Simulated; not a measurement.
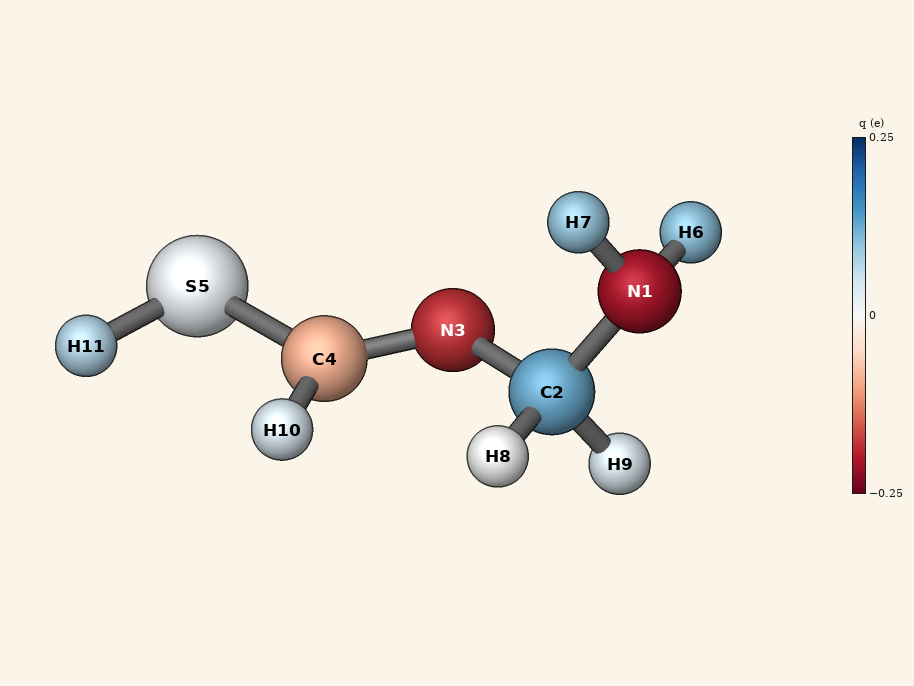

Atoms are coloured by their Mulliken charges. Computed geometry: PBE-D4/def2-SVP optimisation. No frequency run is at hand to confirm it as a minimum. Properties computed with RKS PBE-D4/def2-SVP.

Which atom carries the highest charge (most positive or least negative)?

Answer. C2 (0.12 e).

And the lowest?

Answer. N1 (−0.20 e).

List the Mulliken charges.

```csv
atom,value (e)
N1,−0.20
C2,0.12
N3,−0.18
C4,−0.09
S5,0.01
H6,0.10
H7,0.09
H8,0.00
H9,0.03
H10,0.04
H11,0.07
```

Mulliken values depend strongly on the basis set and can even reverse the polarity of a bond.

Cost: a run of the calculation behind this (11 atoms in its input) took 17 s of wall time on 4 threads of Arm Neoverse V2. The host was shared, and the program was a development build.
